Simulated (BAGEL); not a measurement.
# doublet CH5NSi+: levels of theory compared

Aim: a comparison of 6 runs (UHF/STO-3G, UHF/3-21G, ROHF/6-31G*, UHF/6-31G*, ROHF/def2-SVPD, UHF/def2-SVPD) of doublet CH5NSi+. 

Program for the calculation: BAGEL 1.2.2.

12 further runs of the same task are left out: 12 set aside as unsound or not needed.

**1. The system as given**

CH5NSi+ has 8 atoms, charge +1, and is taken as a doublet. SMILES of the parent species: `C[Si]N`. The coordinates come from a PBE0-D4/def2-TZVP relaxation. This is one conformer, not always the lowest. That shape belongs to the parent species and isn't relaxed for this state.

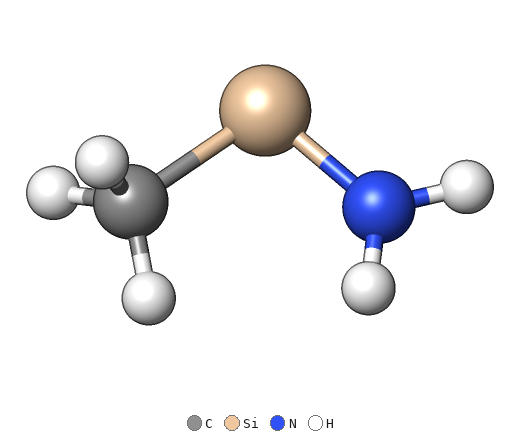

Viewed from a chosen angle; carbon grey, silicon light orange, nitrogen blue, hydrogen white.

**2. The energy at UHF/STO-3G (density fitting with qzvpp-jkfit) (run 1)**

job.json

```json
{ "bagel" : [

{
  "title" : "molecule",
  "basis" : "sto-3g",
  "df_basis" : "qzvpp-jkfit",
  "angstrom" : true,
  "geometry" : [
    { "atom" : "C", "xyz" : [      -0.660000,       0.824700,      -0.552100 ] },
    { "atom" : "Si", "xyz" : [       0.963800,       0.653800,       0.427700 ] },
    { "atom" : "N", "xyz" : [       0.932200,      -1.034400,       0.690700 ] },
    { "atom" : "H", "xyz" : [      -1.026400,      -0.101800,      -1.004300 ] },
    { "atom" : "H", "xyz" : [      -0.562500,       1.583400,      -1.334100 ] },
    { "atom" : "H", "xyz" : [      -1.431400,       1.195000,       0.135900 ] },
    { "atom" : "H", "xyz" : [       1.651200,      -1.501900,       1.220100 ] },
    { "atom" : "H", "xyz" : [       0.225200,      -1.675700,       0.360300 ] }
  ]
},

{ "title" : "uhf", "charge" : 1, "nopen" : 1 },

{ "title" : "print", "file" : "orbitals.molden", "orbitals" : true }

]}
```

On the command line:

```bash
$ BAGEL_NUM_THREADS=1 BAGEL job.json > job.out
```

What it wrote:

```text
* using 1 threads per process

  ===============================================================
  ===============================================================

  *** Geometry ***

  { "atom" : "C", "xyz" : [     -1.247219,      1.558457,     -1.043318 ] },
  { "atom" : "Si", "xyz" : [      1.821318,      1.235503,      0.808236 ] },
  { "atom" : "N", "xyz" : [      1.761603,     -1.954733,      1.305234 ] },
  { "atom" : "H", "xyz" : [     -1.939615,     -0.192374,     -1.897852 ] },
  { "atom" : "H", "xyz" : [     -1.062971,      2.992192,     -2.521084 ] },
  { "atom" : "H", "xyz" : [     -2.704954,      2.258223,      0.256814 ] },
  { "atom" : "H", "xyz" : [      3.120316,     -2.838180,      2.305655 ] },
  { "atom" : "H", "xyz" : [      0.425566,     -3.166614,      0.680868 ] },

  Number of auxiliary basis functions:      370

  Since a DF basis is specified, we compute 2- and 3-index integrals:
    o Being stored without compression. Storage requirement is 0.002 GB

  Number of basis functions:       24
  Number of electrons      :       32

    * METHOD: MOLECULE                             0.09

  *** Open-shell HF ***

  === Nuclear Repulsion ===
   100.3690905671

      * DIIS with orbital gradients will be used.

  === UHF iteration (sto-3g) ===
      0       -379.41017210          0.02492336           0.01
      1       -379.44859514          0.01180713           0.01
      2       -379.45546204          0.00542487           0.01
      3       -379.45711115          0.00126514           0.01
      4       -379.45759391          0.00037123           0.01
      5       -379.45772747          0.00018379           0.01
      6       -379.45780374          0.00010823           0.01
      7       -379.45784920          0.00007192           0.01
      8       -379.45787925          0.00004264           0.01
      9       -379.45788632          0.00003083           0.01
     10       -379.45789265          0.00000897           0.01
     11       -379.45789277          0.00000424           0.01
     12       -379.45789279          0.00000213           0.01
     13       -379.45789282          0.00000090           0.01
     14       -379.45789283          0.00000024           0.01
     15       -379.45789283          0.00000013           0.01
     16       -379.45789283          0.00000008           0.01
     17       -379.45789283          0.00000004           0.01
     18       -379.45789283          0.00000002           0.01
     19       -379.45789283          0.00000001           0.01
     20       -379.45789283          0.00000001           0.01
    * SCF iteration converged.

    * S^2 (UHF) is 0.7778

    * Permanent dipole moment:
           (   -0.695755,    -0.314915,    -0.379270) a.u.

    * METHOD: UHF                                  0.34

    * METHOD: PRINT                                0.00

  ===============================================================
```

Run time: 0.56 s. Hardware: 1 thread of Arm Neoverse V1, shared host.

**3. The energy at UHF/3-21G (density fitting with qzvpp-jkfit) (run 2)**

hf.json

```json
{ "bagel": [

{
  "title": "molecule",
  "basis": "3-21g",
  "df_basis": "qzvpp-jkfit",
  "angstrom": true,
  "geometry": [
    { "atom": "C", "xyz": [   -0.660000,    0.824700,   -0.552100 ] },
    { "atom": "Si", "xyz": [    0.963800,    0.653800,    0.427700 ] },
    { "atom": "N", "xyz": [    0.932200,   -1.034400,    0.690700 ] },
    { "atom": "H", "xyz": [   -1.026400,   -0.101800,   -1.004300 ] },
    { "atom": "H", "xyz": [   -0.562500,    1.583400,   -1.334100 ] },
    { "atom": "H", "xyz": [   -1.431400,    1.195000,    0.135900 ] },
    { "atom": "H", "xyz": [    1.651200,   -1.501900,    1.220100 ] },
    { "atom": "H", "xyz": [    0.225200,   -1.675700,    0.360300 ] }
  ]
},
{ "title": "uhf", "charge": 1, "nopen": 1 },
{ "title": "print", "file": "orbitals.molden", "orbitals": true }

]}
```

On the command line:

```bash
$ BAGEL_NUM_THREADS=1 BAGEL hf.json > hf.out
```

What it wrote:

```text
* using 1 threads per process

  ===============================================================
  ===============================================================

  *** Geometry ***

  { "atom" : "C", "xyz" : [     -1.247219,      1.558457,     -1.043318 ] },
  { "atom" : "Si", "xyz" : [      1.821318,      1.235503,      0.808236 ] },
  { "atom" : "N", "xyz" : [      1.761603,     -1.954733,      1.305234 ] },
  { "atom" : "H", "xyz" : [     -1.939615,     -0.192374,     -1.897852 ] },
  { "atom" : "H", "xyz" : [     -1.062971,      2.992192,     -2.521084 ] },
  { "atom" : "H", "xyz" : [     -2.704954,      2.258223,      0.256814 ] },
  { "atom" : "H", "xyz" : [      3.120316,     -2.838180,      2.305655 ] },
  { "atom" : "H", "xyz" : [      0.425566,     -3.166614,      0.680868 ] },

  Number of auxiliary basis functions:      370

  Since a DF basis is specified, we compute 2- and 3-index integrals:
    o Being stored without compression. Storage requirement is 0.005 GB

  Number of basis functions:       41
  Number of electrons      :       32

    * METHOD: MOLECULE                             0.09

  *** Open-shell HF ***

  === Nuclear Repulsion ===
   100.3690905671

      * DIIS with orbital gradients will be used.

  === UHF iteration (3-21g) ===
      0       -381.72731287          0.05373928           0.03
      1       -381.81513344          0.03309419           0.03
      2       -381.83646942          0.02171074           0.03
      3       -381.84944391          0.00146782           0.03
      4       -381.84986132          0.00064390           0.03
      5       -381.84997003          0.00027116           0.03
      6       -381.85003932          0.00010618           0.03
      7       -381.85008228          0.00006589           0.03
      8       -381.85010555          0.00003669           0.03
      9       -381.85012421          0.00002483           0.03
     10       -381.85012874          0.00001543           0.03
     11       -381.85013090          0.00000905           0.03
     12       -381.85013124          0.00000550           0.03
     13       -381.85013148          0.00000160           0.03
     14       -381.85013149          0.00000079           0.03
     15       -381.85013149          0.00000028           0.03
     16       -381.85013149          0.00000013           0.03
     17       -381.85013149          0.00000007           0.03
     18       -381.85013149          0.00000004           0.03
     19       -381.85013149          0.00000002           0.03
     20       -381.85013149          0.00000001           0.03
     21       -381.85013149          0.00000001           0.03
    * SCF iteration converged.

    * S^2 (UHF) is 0.7727

    * Permanent dipole moment:
           (   -0.493252,    -0.180988,    -0.294995) a.u.

    * METHOD: UHF                                  0.73

    * METHOD: PRINT                                0.00

  ===============================================================
```

It took 0.95 s on 1 thread of Arm Neoverse V1, shared host.

Runs 3 to 5 aren't shown in full; the table further down has their settings and results.

**4. A single-point energy at UHF/def2-SVPD (density fitting with qzvpp-jkfit) (run 6)**

job.json

```json
{ "bagel" : [

{
  "title" : "molecule",
  "basis" : "def2-svpd.json",
  "df_basis" : "qzvpp-jkfit",
  "angstrom" : true,
  "geometry" : [
    { "atom" : "C", "xyz" : [   -0.660000,    0.824700,   -0.552100 ] },
    { "atom" : "Si", "xyz" : [    0.963800,    0.653800,    0.427700 ] },
    { "atom" : "N", "xyz" : [    0.932200,   -1.034400,    0.690700 ] },
    { "atom" : "H", "xyz" : [   -1.026400,   -0.101800,   -1.004300 ] },
    { "atom" : "H", "xyz" : [   -0.562500,    1.583400,   -1.334100 ] },
    { "atom" : "H", "xyz" : [   -1.431400,    1.195000,    0.135900 ] },
    { "atom" : "H", "xyz" : [    1.651200,   -1.501900,    1.220100 ] },
    { "atom" : "H", "xyz" : [    0.225200,   -1.675700,    0.360300 ] }
  ]
},
{ "title" : "uhf", "charge" : 1, "nopen" : 1 },
{ "title" : "print", "file" : "orbitals.molden", "orbitals" : true }

]}
```

The basis set def2-SVPD is read from a file made from the Basis Set Exchange's data (not shown).

On the command line:

```bash
$ BAGEL_NUM_THREADS=1 BAGEL job.json > job.out
```

What it wrote:

```text
* using 1 threads per process

  ===============================================================
  ===============================================================

  *** Geometry ***

  { "atom" : "C", "xyz" : [     -1.247219,      1.558457,     -1.043318 ] },
  { "atom" : "Si", "xyz" : [      1.821318,      1.235503,      0.808236 ] },
  { "atom" : "N", "xyz" : [      1.761603,     -1.954733,      1.305234 ] },
  { "atom" : "H", "xyz" : [     -1.939615,     -0.192374,     -1.897852 ] },
  { "atom" : "H", "xyz" : [     -1.062971,      2.992192,     -2.521084 ] },
  { "atom" : "H", "xyz" : [     -2.704954,      2.258223,      0.256814 ] },
  { "atom" : "H", "xyz" : [      3.120316,     -2.838180,      2.305655 ] },
  { "atom" : "H", "xyz" : [      0.425566,     -3.166614,      0.680868 ] },

  Number of auxiliary basis functions:      370

  Since a DF basis is specified, we compute 2- and 3-index integrals:
    o Being stored without compression. Storage requirement is 0.032 GB

  Number of basis functions:      104
  Number of electrons      :       32

    * METHOD: MOLECULE                             0.15

  *** Open-shell HF ***

  === Nuclear Repulsion ===
   100.3690905671

      * DIIS with orbital gradients will be used.

  === UHF iteration (def2-svpd.json) ===
      0       -383.50063000          0.03624691           0.09
      1       -383.66217709          0.02494408           0.09
      2       -383.70608062          0.01454455           0.09
      3       -383.73079360          0.00160740           0.10
      4       -383.73158669          0.00062973           0.10
      5       -383.73172882          0.00014108           0.10
      6       -383.73175343          0.00006231           0.09
      7       -383.73176252          0.00002848           0.10
      8       -383.73176745          0.00001338           0.10
      9       -383.73177063          0.00000813           0.10
     10       -383.73177190          0.00000462           0.09
     11       -383.73177307          0.00000318           0.10
     12       -383.73177355          0.00000175           0.09
     13       -383.73177375          0.00000115           0.09
     14       -383.73177381          0.00000068           0.09
     15       -383.73177382          0.00000033           0.09
     16       -383.73177382          0.00000016           0.09
     17       -383.73177382          0.00000007           0.09
     18       -383.73177382          0.00000003           0.09
     19       -383.73177382          0.00000002           0.09
     20       -383.73177382          0.00000001           0.09
     21       -383.73177382          0.00000001           0.09
    * SCF iteration converged.

    * S^2 (UHF) is 0.7668

    * Permanent dipole moment:
           (   -0.390079,    -0.221820,    -0.213332) a.u.

    * METHOD: UHF                                  2.19

    * METHOD: PRINT                                0.03

  ===============================================================
```

It took 2.5 s on 1 thread of Arm Neoverse V1, shared host; peak memory 0.11 GiB.

**5. Overview of the runs**

```csv
run,level,energy (Eh),⟨S²⟩,wall time
1,UHF/STO-3G (density fitting with qzvpp-jkfit),-379.457893,0.778,0.56 s
2,UHF/3-21G (density fitting with qzvpp-jkfit),-381.850131,0.773,0.95 s
3,"ROHF/6-31G* (density fitting with qzvpp-jkfit, spherical functions)",-383.860758,0.750,1.1 s
4,"UHF/6-31G* (density fitting with qzvpp-jkfit, spherical functions)",-383.863684,0.768,1.3 s
5,ROHF/def2-SVPD (density fitting with qzvpp-jkfit),-383.728992,0.750,2.3 s
6,UHF/def2-SVPD (density fitting with qzvpp-jkfit),-383.731774,0.767,2.5 s
```

**6. Summary of results**

| quantity | value |
| --- | --- |
| run 6: total energy | -383.73177 Eh |
| run 6: ⟨S²⟩ | 0.767 |

What this shows: In run 1 the basis is minimal, so the values are rough. All runs together took 8.6 s, the longest 2.5 s.
